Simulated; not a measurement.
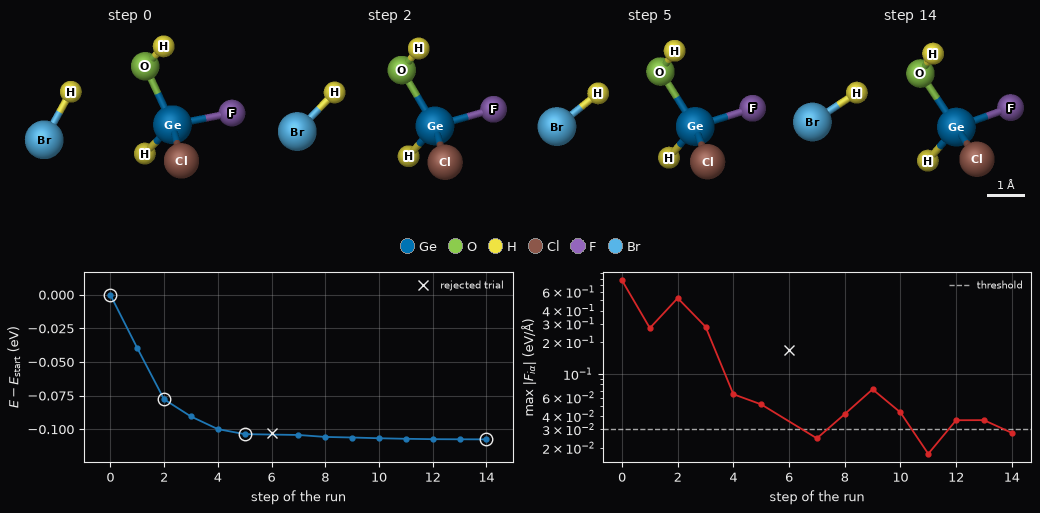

Frames of a relaxation of GeH3OBrClF, marked on the history of the run. A ball-and-stick model, seen at a tilt.

The run was meant to prepare an end point of a later path (reaction) calculation, from a guessed geometry; whether the relaxed structure still is that end point isn't judged here.

Level of theory: RKS PBE-D4/def2-SVP. Settings: no spin polarisation; force threshold 0.03 eV/Å; at most 50 steps.

**What happens along the run?**

The largest move after the best rigid fit is that of the Br atom, 0.59 Å. By element the largest moves are Br 0.59 Å, Cl 0.43 Å, H 0.41 Å, O 0.26 Å, F 0.24 Å, Ge 0.13 Å. Among the contacts that change: Br–H 1.506 → 1.462 Å, Ge–O 1.780 → 1.794 Å, Cl–Ge 2.156 → 2.151 Å. Over 13 accepted moves (14 points after the start) the energy falls by 0.107 eV. Largest force component: 0.77 eV/Å at the start, 0.028 eV/Å at the end. The line search rejected the trial step at point 6 of the run, counted from 0. The forces were under the threshold at step 7 (counted from 0), but the run went on from there. The run took 31 s on 4 threads of Intel(R) Xeon(R) Platinum 8259CL CPU @ 2.50GHz (Skylake/Cascade Lake), on a shared host, peak memory 0.22 GiB. From step 0 to 2: the Br atom moves most (0.30 Å), energy −0.078 eV. From step 2 to 5: an H atom moves most (0.15 Å), energy −0.026 eV. From step 5 to 14: Cl and Br atoms move most (0.26 Å), energy −0.004 eV.

| step | E − E(0), eV | largest force component, eV/Å | note |
| --- | --- | --- | --- |
| 0 | 0.0000 | 0.7732 |  |
| 1 | -0.0395 | 0.2737 |  |
| 2 | -0.0777 | 0.5258 |  |
| 3 | -0.0904 | 0.2817 |  |
| 4 | -0.0998 | 0.0647 |  |
| 5 | -0.1036 | 0.0518 |  |
| 6 | -0.1028 | 0.1715 | rejected |
| 7 | -0.1042 | 0.0247 |  |
| 8 | -0.1056 | 0.0419 |  |
| 9 | -0.1061 | 0.0720 |  |
| 10 | -0.1066 | 0.0435 |  |
| 11 | -0.1070 | 0.0176 |  |
| 12 | -0.1073 | 0.0367 |  |
| 13 | -0.1074 | 0.0368 |  |
| 14 | -0.1074 | 0.0279 |  |

Limits of the set-up: the start holds two separate molecules, 2.2 Å apart at their closest, whose relative position is a soft coordinate.
